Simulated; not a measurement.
# What SrLiCO3F (built on the sites of a database entry of RbSrCO3F) distorts into

Aim: this structure of SrLiCO3F (built on the sites of a database entry of RbSrCO3F) is to be tested for unstable modes, and one is followed downhill.

Main program and level: unnamed code; DFT LDA, scalar-relativistic, plane waves, PAW.

The structure was built from a prototype and need not be the compound's stable phase.

### 1. Set-up

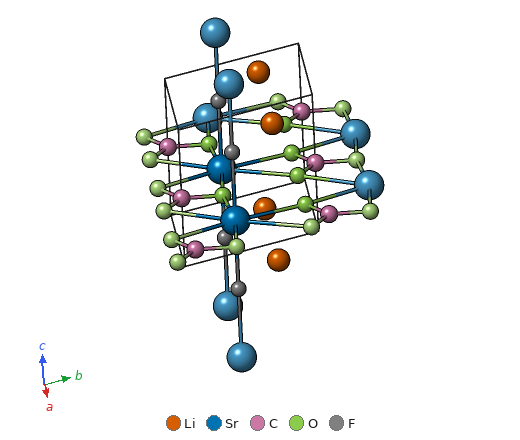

Start, viewed slightly off an axis; lithium orange, strontium blue, carbon pink, oxygen green, fluorine grey. 2×1×1 cells are drawn. Some periodic images of atoms are drawn too.

As a file:

```cif
data_structure
_symmetry_space_group_name_H-M 'P-6m2'
_symmetry_Int_Tables_number 187
_cell_length_a 5.0696
_cell_length_b 5.0696
_cell_length_c 4.4826
_cell_angle_alpha 90.000
_cell_angle_beta 90.000
_cell_angle_gamma 120.000
_cell_volume 99.77
loop_
_atom_site_label
_atom_site_type_symbol
_atom_site_symmetry_multiplicity
_atom_site_Wyckoff_symbol
_atom_site_fract_x
_atom_site_fract_y
_atom_site_fract_z
_atom_site_occupancy
Li1 Li 1 c 0.33333 0.66667 0.00000 1
Sr1 Sr 1 f 0.66667 0.33333 0.50000 1
C1 C 1 b 0.00000 0.00000 0.50000 1
O1 O 3 k 0.14658 0.29316 0.50000 1
F1 F 1 e 0.66667 0.33333 0.00000 1
```

### 2. The dispersion

The cell comes from relaxations at this level that are not shown. Stability and thermal properties need the whole zone. Linear response on a 2×2×2 q mesh gives force constants as far as a supercell of that size would, and the tensors from the zone-centre run are typed in so that the long-range dipole term is interpolated apart.

input.yaml

```yaml
crystal:
  lattice:
    - [5.0695735358, 0.0, 0.0]
    - [-2.5347867679, 4.3903794684, 0.0]
    - [0.0, 0.0, 4.482625027]
  atoms:
    - { symbol: Li, position: [0.3333333333, 0.6666666667, 0.0] }
    - { symbol: Sr, position: [0.6666666667, 0.3333333333, 0.5] }
    - { symbol: C, position: [0.0, 0.0, 0.5] }
    - { symbol: O, position: [0.1465790464, 0.2931580929, 0.5] }
    - { symbol: O, position: [0.1465790464, 0.8534209536, 0.5] }
    - { symbol: O, position: [0.7068419071, 0.8534209536, 0.5] }
    - { symbol: F, position: [0.6666666667, 0.3333333333, 0.0] }
kpoints:
  mp_grid: { grid: [6, 6, 4] }
hamiltonian:
  xc: lda
scf:
  occupations: { method: fixed }
output:
  eigenvalues: true
phonons:
  method: dfpt
  qmesh: [2, 2, 2]
  temperatures: { t_max: 1000, t_step: 50 }
  qpath:
    path:
      - [[0.0, 0.0, 0.0], [0.5, 0.0, 0.0], [0.33333333, 0.33333333, 0.0], [0.0, 0.0, 0.0], [0.0, 0.0, 0.5], [0.5, 0.0, 0.5], [0.33333333, 0.33333333, 0.5], [0.0, 0.0, 0.5]]
      - [[0.5, 0.0, 0.5], [0.5, 0.0, 0.0]]
      - [[0.33333333, 0.33333333, 0.5], [0.33333333, 0.33333333, 0.0]]
    npoints: 10
  non_analytic_term:
    high_frequency_dielectric_tensor: [[2.5349, 0.0, 0.0], [0.0, 2.5349, 0.0], [0.0, 0.0, 2.1246]]
    born_effective_charges:
      - { species: Li, tensor: [[1.2696, 0.0, 0.0], [0.0, 1.2696, 0.0], [0.0, 0.0, 1.3251]] }
      - { species: Sr, tensor: [[2.3552, 0.0, 0.0], [0.0, 2.3552, 0.0], [0.0, 0.0, 2.3542]] }
      - { species: C, tensor: [[2.9002, 0.0, 0.0], [0.0, 2.9002, 0.0], [0.0, 0.0, 0.1098]] }
      - { species: O, tensor: [[-1.4776, 0.0, 0.0], [0.0, -2.2949, 0.0], [0.0, 0.0, -0.6206]] }
      - { species: O, tensor: [[-2.0905, 0.3539, 0.0], [0.3539, -1.6819, 0.0], [0.0, 0.0, -0.6206]] }
      - { species: O, tensor: [[-2.0905, -0.3539, 0.0], [-0.3539, -1.6819, 0.0], [0.0, 0.0, -0.6206]] }
      - { species: F, tensor: [[-0.8664, 0.0, 0.0], [0.0, -0.8664, 0.0], [0.0, 0.0, -1.9273]] }
    source: "zone-centre run at this cell"
```

Run with:

```console
dft run input.yaml --threads 8 --pin off --max-ram 14336MiB --backend cpu --events-out ev --progress --plain --runs-dir out
```

Numbers of over 12 decimals in the logs are rounded to 6 here.

The program printed:

```text
Warning: phonons: the dynamical matrix that this run interpolates holds no multipole term above the dipole-dipole one, and a site of this crystal is no centre of inversion, so its interpolated transverse optical and acoustic branches and sound speeds can stay off near Gamma, and the density of states and the thermodynamics with them. What a run solves at a wave vector of phonons.qpoints, Gamma apart, where the deck admits one, is free of this, and under fd what a larger phonons.supercell samples
Engine: dft, aarch64-unknown-linux-gnu
Pseudopotentials: kind: paw
Pseudopotential: Li, paw, valence charge 3, recommended cutoff 420 eV (normal), Li.paw
Pseudopotential: Sr, paw, valence charge 10, recommended cutoff 420 eV (normal), Sr.paw
Pseudopotential: C, paw, valence charge 4, recommended cutoff 420 eV (normal), C.paw
Pseudopotential: O, paw, valence charge 6, recommended cutoff 420 eV (normal), O.paw
Pseudopotential: F, paw, valence charge 7, recommended cutoff 420 eV (normal), F.paw
Functional definition: SPW92
  exchange = slater_x
  correlation = pw_c
Crystal: 7 atoms, lattice volume = 99.771 Å³
Basis set: ecut = 420 eV, 1977 PW (Γ), exchange–correlation on 72×72×60 points (8 copies of the dense FFT grid, shifted against one another)
Bands: 28, of which v1, the nominal top of the filled ones, is band 21 counted from 1 (20 counted from 0)
Symmetry: 12 space group operations
k-points: 21 of 144 (time reversal used)
Non-local potential: Li, projectors of the file, l = 0: 3, l = 1: 2, l = 2: 1
Non-local potential: Sr, projectors of the file, l = 0: 3, l = 1: 2, l = 2: 2
Non-local potential: C, projectors of the file, l = 0: 2, l = 1: 2, l = 2: 1
Non-local potential: O, projectors of the file, l = 0: 2, l = 1: 2, l = 2: 1
Non-local potential: F, projectors of the file, l = 0: 2, l = 1: 2, l = 2: 1
PAW form: soft (Blöchl's): semilocal exchange-correlation on the pseudo side does not see the compensation charge
PAW frozen core: Sr, regenerated for the run's functional, and the local potential with it (the file was generated under x = pbe(κ = 0.804, μ = 0.219515), c = pbe(β = 0.066725))
PAW frozen core: C, regenerated for the run's functional, and the local potential with it (the file was generated under x = pbe(κ = 0.804, μ = 0.219515), c = pbe(β = 0.066725))
PAW frozen core: O, regenerated for the run's functional, and the local potential with it (the file was generated under x = pbe(κ = 0.804, μ = 0.219515), c = pbe(β = 0.066725))
PAW frozen core: F, regenerated for the run's functional, and the local potential with it (the file was generated under x = pbe(κ = 0.804, μ = 0.219515), c = pbe(β = 0.066725))
PAW one-centre angular grid: Li, 110 points (default); XC on 64 Gauss nodes
PAW one-centre angular grid: Sr, 110 points (default); XC on 64 Gauss nodes
PAW one-centre angular grid: C, 110 points (default); XC on 64 Gauss nodes
PAW one-centre angular grid: O, 110 points (default); XC on 64 Gauss nodes
PAW one-centre angular grid: F, 110 points (default); XC on 64 Gauss nodes
Initial density: superposition of atomic densities (neutral atoms: chi_scale 0, normalization atom), corrected by the library's trained network
Initial wavefunctions: pseudopotential atomic-orbital guess
Functional: x = slater, c = lda
SCF iter   1: F=—  HF=-6354.101473 eV  |F-HF|=—  |Δ(HF+E_count)|=         —  Δρ=1.32e-2  dr2=1.47e-1  ethr=1.77e-3  ⟨swp⟩=5.3  Hψ=2652  notcnv=0  defer=78
preconditioner: auto → Resta (q_TF=auto, 2.362 Å⁻¹)  ε∞=3.2  [insulator: Δε(μ)=3.224 eV  Ē_g=15.511 eV  n_scr=20 (ndim 8)  ℏωp=22.9 eV  f_vac=0.185  ε∞_Penn≈3.2]
SCF iter   2: F=—  HF=-6354.058328 eV  |F-HF|=—  |Δ(HF+E_count)|=   4.31e-2  Δρ=4.39e-3  dr2=1.05e-2  ethr=3.49e-4  ⟨swp⟩=2.0  Hψ=1183  notcnv=0  defer=102
SCF iter   3: F=—  HF=-6354.055247 eV  |F-HF|=—  |Δ(HF+E_count)|=   3.08e-3  Δρ=1.73e-3  dr2=2.77e-3  ethr=2.49e-5  ⟨swp⟩=2.0  Hψ=970  notcnv=0  defer=105
SCF iter   4: F=—  HF=-6354.054516 eV  |F-HF|=—  |Δ(HF+E_count)|=   7.31e-4  Δρ=5.24e-4  dr2=2.17e-4  ethr=6.61e-6  ⟨swp⟩=2.0  Hψ=1033  notcnv=0  defer=105
SCF iter   5: F=—  HF=-6354.054496 eV  |F-HF|=—  |Δ(HF+E_count)|=   2.01e-5  Δρ=2.06e-4  dr2=4.66e-5  ethr=5.16e-7  ⟨swp⟩=2.0  Hψ=841  notcnv=0  defer=78
SCF iter   6: F=—  HF=-6354.054484 eV  |F-HF|=—  |Δ(HF+E_count)|=   1.22e-5  Δρ=5.96e-5  dr2=5.08e-6  ethr=1.11e-7  ⟨swp⟩=2.0  Hψ=825  notcnv=0  defer=50
SCF iter   7: F=—  HF=-6354.054486 eV  |F-HF|=—  |Δ(HF+E_count)|=   2.13e-6  Δρ=1.42e-5  dr2=2.81e-7  ethr=1.21e-8  ⟨swp⟩=2.4  Hψ=983  notcnv=0  defer=42
SCF iter   8: F=—  HF=-6354.054484 eV  |F-HF|=—  |Δ(HF+E_count)|=   2.07e-6  Δρ=2.74e-6  dr2=7.76e-9  ethr=6.69e-10  ⟨swp⟩=2.1  Hψ=852  notcnv=0  defer=39
SCF iter   9: F=—  HF=-6354.054484 eV  |F-HF|=—  |Δ(HF+E_count)|=   1.00e-8  Δρ=7.84e-7  dr2=4.63e-10  ethr=1.85e-11  ⟨swp⟩=2.1  Hψ=822  notcnv=0  defer=39
SCF iter  10: F=—  HF=-6354.054484 eV  |F-HF|=—  |Δ(HF+E_count)|=  1.28e-10  Δρ=1.15e-7  dr2=2.49e-11  ethr=1.10e-12  ⟨swp⟩=2.0  Hψ=885  notcnv=0  defer=39
SCF iter  11: F=-6354.054484 eV  HF=-6354.054484 eV  |F-HF|=9.09e-13  |Δ(HF+E_count)|=  1.09e-11  Δρ=4.90e-8  dr2=2.82e-12  ethr=1.00e-12  ⟨swp⟩=15.6  Hψ=4157  notcnv=0
SCF 1 converged in 11 iterations: F = -6354.054484 eV  dr2 = 2.82e-12
  greatest PAW one-centre occupation: 0.999 electrons in one spin orbital (limit 2), on the Li atom at site 0 (counted from 0), in its partial waves of l = 0
NSCF: frozen V_eff on 21 k-points
NSCF: frozen V_eff on 39 k-points
DFPT response loops at q = (0, 0, 0) (fractional): preconditioner auto → none (the input reference at scf.mixing.eps_inf says where Resta's filter doesn't serve); β = 0.50; Broyden in place of MSR1
NSCF: frozen V_eff on 78 k-points
DFPT response loops at q = (0, 0, -0.5) (fractional): mixed as the last ones told, above
NSCF: frozen V_eff on 120 k-points
DFPT response loops at q = (0, -0.5, 0) (fractional): mixed as the last ones told, above
NSCF: frozen V_eff on 120 k-points
DFPT response loops at q = (0, -0.5, -0.5) (fractional): mixed as the last ones told, above
SCF converged after 11 iterations
Free energy (F): -6354.054484 eV
Harris-Foulkes:  -6354.054484 eV  (|F-HF|=9.09e-13)
Internal energy: -6354.054484 eV  (E = F + TS)
E sigma→0 (E₀):  -6354.054484 eV
Fermi energy:    3.025433 eV
--- Per-component energies (eV) ---
  E_band       = -345.646684
  E_kinetic    = 1091.645208
  E_local      = -3252.204065  (includes V_loc(G=0)·N_el)
  E_nonlocal   = 428.214401
  E_hartree    = 1121.911866
  E_xc         = -525.500180
  E_vxc        = -615.778514  (∫ρ·V_xc dr)
  E_paw        = -3337.557157  (= ΣΔE_a)
  E_vpaw       = -241.357043  (= ΣTr[D̂ρ^β])
  E_aug_tail   = 0.009627  (compensation charges beyond the density's cutoff)
  E_ewald      = -1881.335167
  E_core_change = 0.760984  (= ΣΔE_core)
  E_smearing   = -0.000000  (= −TS)
  E_closure    = -0.000000  (closes the sum)
  Σ components = -6354.054484   (vs F -6354.054484, Δ=0.00e0)
--- Band table (eV; the first three rows and the last of 21) ---
  k-point 0: bands = [... 17 lower, 1.6187, 1.8579, 1.8579, 3.0209, 6.4565, 8.0665, 10.2833, 10.2833, ... 3 higher]
  k-point 1: bands = [... 17 lower, 1.5324, 1.8602, 1.8602, 3.0230, 6.9418, 8.2348, 10.3097, 10.3097, ... 3 higher]
  k-point 2: bands = [... 17 lower, 1.4508, 1.8621, 1.8621, 3.0254, 7.1930, 9.3173, 10.0295, 10.4046, ... 3 higher]
  k-point 20: bands = [... 17 lower, 1.2606, 1.2892, 1.4383, 2.2732, 8.6537, 9.7228, 9.9032, 9.9887, ... 3 higher]
--- Phonons (Γ-DFPT): 11 representative perturbations + reference (Σ response iterations 35) ---
  ASR residual: 5.055e-5 → 0.000e0 eV/Å²; symmetrization residual: 1.071e-6 eV/Å²
  ASR residual per site (eV/Å²): 3.39e-6 4.17e-5 1.44e-5 1.44e-5 1.29e-5 1.29e-5 5.06e-5
  Γ frequencies (cm⁻¹): -280.09 -178.74 -178.74 -78.07 -78.07 0.00 0.00 0.00 107.41 107.41 148.73 232.71 232.71 276.72 479.86 695.78 695.78 852.73 1066.84 1435.29 1435.29
--- Phonons (arbitrary-q DFPT): 4 irreducible q on the 2×2×2 mesh ---
  q = [0.0000, 0.0000, 0.0000] (star 1, of the zone-centre solve; hermiticity 3.11e-8, symmetrization 9.47e-10): -280.09 -178.74 -178.74 -78.07 -78.07 -0.00 0.00 0.00 107.41 107.41 148.73 232.71 232.71 276.72 479.86 695.78 695.78 852.73 1066.84 1435.29 1435.29
  q = [0.0000, 0.0000, -0.5000] (star 1, 11 solved perturbations in 357 linear systems a pass and spin channel, the states on 39 of 144 k-point pairs; hermiticity 2.34e-8, symmetrization 5.53e-10): -216.13 -216.13 -61.64 -61.64 -33.20 32.74 32.74 69.97 176.48 176.48 231.17 231.17 259.71 276.71 536.24 695.52 695.52 857.96 1066.72 1425.19 1425.19
  q = [0.0000, -0.5000, 0.0000] (star 3, 18 solved perturbations in 765 linear systems a pass and spin channel, the states on 60 of 144 k-point pairs; hermiticity 2.60e-8, symmetrization 1.34e-13): -281.77 -199.56 -132.27 -104.17 -58.07 63.94 78.29 133.39 155.36 156.46 229.46 235.34 285.69 308.66 479.72 697.01 716.39 851.76 1059.53 1425.27 1512.38
  q = [0.0000, -0.5000, -0.5000] (star 3, 18 solved perturbations in 765 linear systems a pass and spin channel, the states on 60 of 144 k-point pairs; hermiticity 3.04e-8, symmetrization 7.51e-15): -242.27 -216.15 -196.56 -137.29 -124.46 96.65 140.20 171.28 184.01 214.84 228.92 269.92 278.53 307.61 511.02 696.79 713.64 856.28 1059.38 1415.61 1475.68
  sum rule: each row above includes the acoustic sum rule's correction from the zone centre's row sums; it moved no ω² by more than (0.85 cm⁻¹)²
  mesh force constants: q→R imaginary residual 3.02e-17; ASR residual 5.055e-5 → 0.000e0 eV/Å²; symmetrization residual 2.842e-14 eV/Å²
  interpolated dispersion: 94 rows × 21 modes
  density of states and harmonic sums: on the 14×14×14 q-mesh, interpolated from the force constants of a 2×2×2 supercell (with the dipole–dipole term of supplied tensors)
  largest difference from the sums on the solved wave vectors: F 3.57e-2 eV, S 6.82e-5 and C_V 3.17e-5 eV/K
  zero-point energy: 0.523504 eV/cell   skipped modes (ω ≤ 0): 964, of them read as no rigid motion or as one in doubt: 961 (5.002e0 modes/cell left out, lowest -282.06 cm⁻¹)   left out of the sums: 2.38e-1 of the cell's modes: C_V's classical limit lies that fraction below 3 k_B per atom; for a crystal, a wire or a layer, F and S can be off by more, and a phonons.interpolated_qmesh denser along its periods is the remedy for the sampling
```

The job ended after 70 s (8 threads of Arm Neoverse V2, shared host; peak memory 0.84 GiB; 8.8 min of CPU time).

In the SCF lines HF is the Harris–Foulkes energy and dr2 the Hartree energy of the density residual, in eV; the loop may stop once dr2 is under the threshold and the program's other checks hold. Hψ counts applications of the Hamiltonian.

A gap read on the k-mesh alone can miss the band edges.

Numbers from this step:

```
gap on the k-mesh                                       : 3.431 eV
volume per atom                                         : 14.25 Å³
sum-rule residual before enforcement                    : 5.06e-5 eV/Å²
lowest frequency on the path                            : -282.1 cm⁻¹
point group                                             : -6m2
highest frequency on the path or at a solved wavevector : 1517 cm⁻¹
highest optical mode at the zone centre (no LO-TO term) : 1435 cm⁻¹
lowest optical zone-centre mode                         : -280.1 cm⁻¹
lowest mode on the q mesh (acoustic modes at Γ apart)   : -281.8 cm⁻¹
```

Frequencies (cm⁻¹) solved at each irreducible wavevector; negative means imaginary. Frequencies by wavevector, by row:

```csv
q in reciprocal lattice units,star,mode 1,mode 2,mode 3,mode 4,mode 19,mode 20,mode 21
0 0 0,1,-280.1,-178.7,-178.7,-78.1,1067,1435,1435
0 0 -0.5,1,-216.1,-216.1,-61.6,-61.6,1067,1425,1425
0 -0.5 0,3,-281.8,-199.6,-132.3,-104.2,1060,1425,1512
0 -0.5 -0.5,3,-242.3,-216.2,-196.6,-137.3,1059,1416,1476
```

Interpolated from a 2×2×2 q mesh, rough between the solved points, with the LO-TO term (at Γ the limit along the path; where Γ stands inside the path, tables give the limit on arrival). The phonon branches at the labelled points (cm⁻¹):

```csv
point,branch 1,branch 2,branch 3,branch 4,branch 18,branch 19,branch 20,branch 21
Γ,-280,-179,-88,-78,853,1067,1435,1517
M,-282,-200,-132,-104,852,1060,1425,1512
K,-282,-204,-103,-87,852,1058,1452,1486
Γ,-280,-179,-88,-78,853,1067,1435,1517
A,-216,-216,-62,-62,858,1067,1425,1425
L,-242,-216,-197,-137,856,1059,1416,1476
H,-253,-209,-205,-136,856,1059,1432,1462
A,-216,-216,-62,-62,858,1067,1425,1425
jump to L,-242,-216,-197,-137,856,1059,1416,1476
M,-282,-200,-132,-104,852,1060,1425,1512
jump to H,-253,-209,-205,-136,856,1059,1432,1462
K,-282,-204,-103,-87,852,1058,1452,1486
```

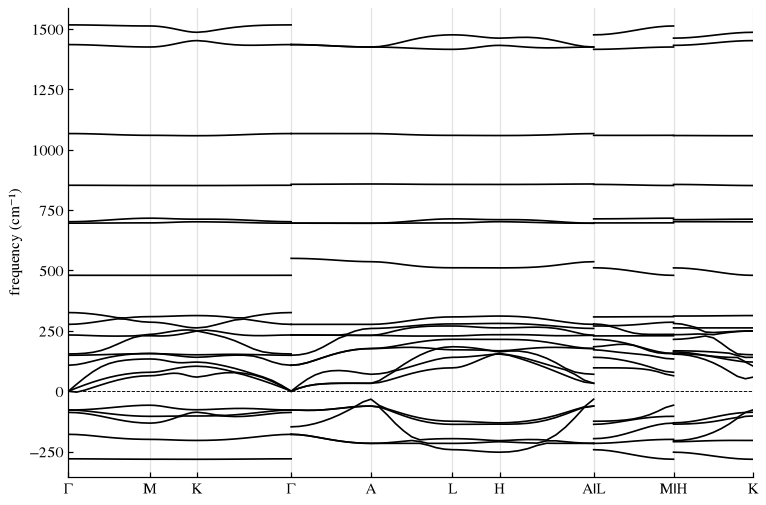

Phonon branches along the path.

Symmetry leaves 4 wavevectors to solve. The lowest mode among them, the acoustic zeros apart, lies at q = (0, -0.5, 0) and is imaginary, 281.8i cm⁻¹, so the energy falls along it.

### 3. The mode frozen in, largest atomic shift 0 Å

The mode followed lies at q = (0, -0.5, 0) with frequency 281.8i cm⁻¹, the softest among the wavevectors solved. At small amplitude the distorted cell has space group no. 31 by a symmetry search on the positions. The undistorted cell that holds it gives the zero of energy on the same k mesh.

System of this step: SrLiCO3F (built on the sites of a database entry of RbSrCO3F). It takes space group P-6m2 (No. 187, hexagonal). Conventional cell: a = 5.070 Å, b = 5.070 Å, c = 4.483 Å, α = 90.00°, β = 90.00°, γ = 120.00°. Nearest to Li lie 6 O at 2.78 Å. Nearest to Sr lie 2 F at 2.24 Å and 6 O at 2.54 Å. C has 3 O at 1.29 Å nearest. O has 1 C at 1.29 Å and 2 Sr at 2.54 Å nearest. Nearest to F lie 2 Sr at 2.24 Å. Farther neighbours and most contacts between anions are not listed.

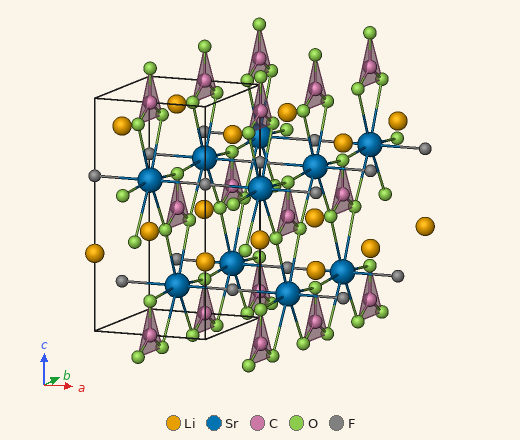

The cell of this step (lithium orange, strontium blue, carbon pink, oxygen green, fluorine grey). 2×2×1 cells are drawn. Some periodic images of atoms are drawn too.

input.yaml

```yaml
crystal:
  lattice:
    - [0.0, 0.0, 4.482625027]
    - [5.0695735358, 0.0, 0.0]
    - [0.0, 8.7807589367, 0.0]
  atoms:
    - { symbol: Li, position: [0.0, 0.0, 0.3333333333] }
    - { symbol: Li, position: [0.0, 0.5, 0.8333333333] }
    - { symbol: Sr, position: [0.5, 0.5, 0.1666666667] }
    - { symbol: Sr, position: [0.5, 1.0, 0.6666666667] }
    - { symbol: C, position: [0.5, 0.0, 0.0] }
    - { symbol: C, position: [0.5, 0.5, 0.5] }
    - { symbol: O, position: [0.5, 0.0, 0.1465790464] }
    - { symbol: O, position: [0.5, 0.5, 0.6465790464] }
    - { symbol: O, position: [0.5, 0.7198685697, 0.4267104768] }
    - { symbol: O, position: [0.5, 0.2198685697, 0.9267104768] }
    - { symbol: O, position: [0.5, 0.2801314303, 0.4267104768] }
    - { symbol: O, position: [0.5, 0.7801314303, 0.9267104768] }
    - { symbol: F, position: [0.0, 0.5, 0.1666666667] }
    - { symbol: F, position: [0.0, 1.0, 0.6666666667] }
kpoints:
  mp_grid: { grid: [4, 4, 2] }
hamiltonian:
  xc: lda
scf:
  occupations: { method: gaussian, width: 0.02 }
output:
  forces: true
  stress: true
  eigenvalues: true
```

The program printed:

```text
[...]
Crystal: 14 atoms, lattice volume = 199.543 Å³
Basis set: ecut = 420 eV, 3923 PW (Γ)
Bands: 56, of which v1, the nominal top of the filled ones, is band 42 counted from 1 (41 counted from 0)
Symmetry: 8 space group operations
[...]
k-points: 18 of 32
[...]
k-point 0: bands = [... 38 lower, 1.8580, 1.8580, 2.3928, 3.0209, 6.4565, 7.9646, 8.0665, 8.7789, ... 5 higher]
  k-point 1: bands = [... 38 lower, 1.7103, 1.7103, 2.6890, 2.6890, 7.0102, 7.0102, 8.3931, 8.3931, ... 5 higher]
  k-point 2: bands = [... 38 lower, 1.6210, 1.7237, 2.2790, 2.7522, 6.8841, 8.2748, 8.3206, 8.9021, ... 5 higher]
  k-point 17: bands = [... 38 lower, 1.5764, 1.5764, 2.4047, 2.4047, 8.4258, 8.4258, 9.5326, 9.5326, ... 5 higher]
[key lines of the parts left out:]
SCF converged after 8 iterations
Free energy (F): -12708.108881 eV
Fermi energy:    4.740974 eV
P = ⅓ Tr σ = 0.0025 GPa (0.025 kbar)
```

Wall time 2.1 s (8 threads); peak memory 0.72 GiB; 14 s of CPU time.

This step gave:

```yaml
pressure: 0.002494 GPa
energy_from_the_undistorted_cell: 0 meV/atom
```

At this level the gap is 3.43 eV on the k-mesh of the self-consistent run, which can miss the band edges.

[end of part 1 of 3]

[Logs are printed without paths, hosts, clocks, repeated set-up lines and the standing remarks that a program may print on its own settings, such as how far it seeks lower states.]

[Hosts, paths, dates, database ids (printed as entryN), source tags and the programs' standing remarks are cut or masked in the printed files.]
